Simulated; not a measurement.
**C$_{2}$H$_{4}$Cl$_{2}$Si$_{2}$ (SMILES Cl[SiH2]C#C[SiH2]Cl): density, localisation and related maps**

Input

```
crystal:
  periodic: [false, false, false]
  atoms:
    - { symbol: Cl, position_ang: [-1.0001, -1.8736, 3.033] }
    - { symbol: Si, position_ang: [-1.8076, -1.1667, 1.2355] }
    - { symbol: C, position_ang: [-0.478, -0.2863, 0.2841] }
    - { symbol: C, position_ang: [0.504, 0.2862, -0.3084] }
    - { symbol: Si, position_ang: [1.7906, 1.1443, -1.2609] }
    - { symbol: Cl, position_ang: [1.0331, 1.8321, -3.0295] }
    - { symbol: H, position_ang: [-2.9031, -0.2439, 1.5481] }
    - { symbol: H, position_ang: [-2.2604, -2.3333, 0.4867] }
    - { symbol: H, position_ang: [2.9186, 0.2507, -1.5089] }
    - { symbol: H, position_ang: [2.2859, 2.3393, -0.4768] }
basis:
  gaussian:
    orbitals: def2-SVP
hamiltonian:
  xc: lc_wpbe
output:
  orbitals: {}
```

Command:

```sh
python energy_c2h4cl2si2.py
```

Level of theory: SCF lc_wpbe, Gaussian basis.

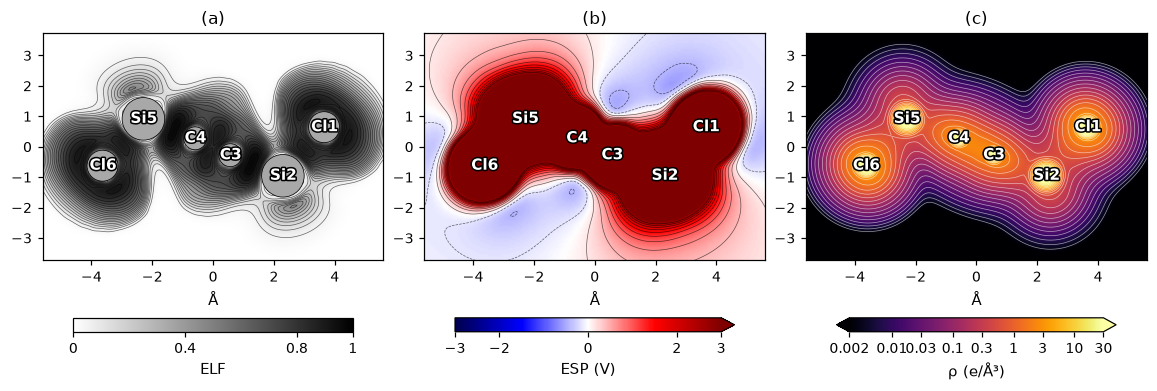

Figure 1. (a) electron localisation function; (b) electrostatic potential; (c) total electron density on the plane of atoms Cl1, Si2 and C3. Grey discs cover the atomic cores in the ELF map.

Interpret the plot.

The section cuts through Cl, Si and C sites.
C–C (1.28 Å): ρ is about 2.4 e/Å³ halfway; the ELF peaks at about 0.85 between the atoms (a multiple bond).
C–Si (1.82 Å): ρ is about 0.99 e/Å³ halfway; the ELF peaks at about 0.95 between the atoms, as expected for localised, covalent bonding.
Si–Cl (2.04 Å): ρ is about 0.89 e/Å³ halfway; the ELF peaks at about 0.90 between the atoms: a shared but strongly polarised pair.
C–Si (1.86 Å): ρ at the midpoint is about 0.94 e/Å³; the ELF peaks at about 1 between the atoms: a covalent bond.
Si–Cl (2.09 Å): ρ is about 0.82 e/Å³ halfway; the ELF peaks at about 0.90 between the atoms (a shared but strongly polarised pair).
The ELF also peaks beside Cl6 and Cl1, away from the bonds: lone-pair regions.
In this plane, outside the dense part of the molecule, the potential is most negative (−0.6 V) near Cl1.

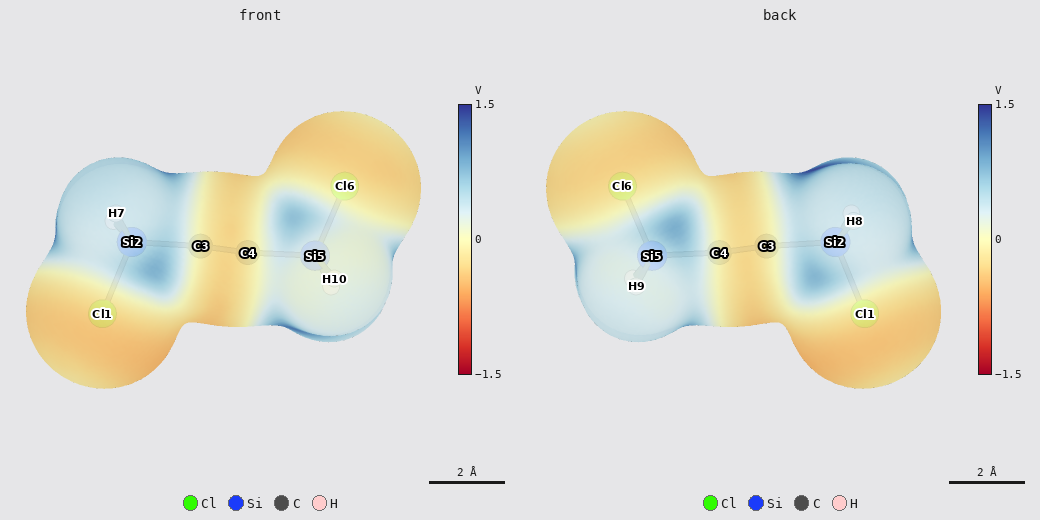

Figure 2. The molecular electrostatic potential painted on the density surface at 0.001 e/bohr³, seen from the front and from behind; the colour scale runs from red (negative) to blue (positive).

Where is the surface potential most negative and most positive?

The most negative region (about −0.5 V, or −12 kcal/mol for a unit charge) lies over Cl1, the most positive (about +1.3 V, or +30 kcal/mol for a unit charge) over Si2.

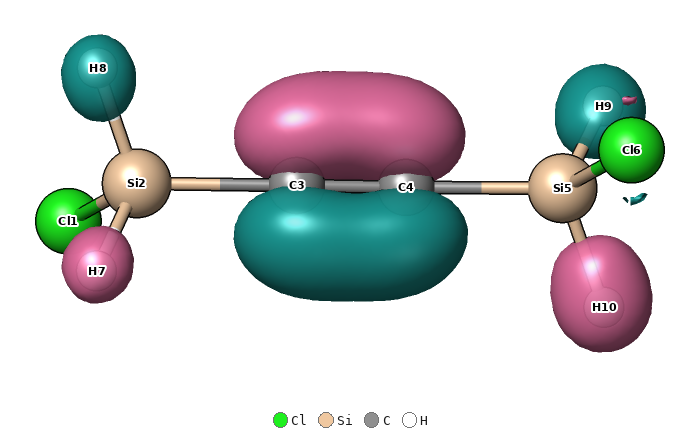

Figure 3. The HOMO at ±0.15 Å⁻³ᐟ² (teal and pink are the two phases), seen from one side.

Describe this orbital and give its energy.

Its weight (Hirshfeld) is mainly on C3 (about 30 %), C4 (about 30 %), Si5 (about 10 %) and H10 (about 5 %); π-bonding across C3–C4. Its energy is −11.10 eV.

Time and hardware: the run behind this (10 atoms in its input) took 4.6 s of wall time on one thread of Arm Neoverse V2. The host was shared, so the time is rough. The program was a development build.
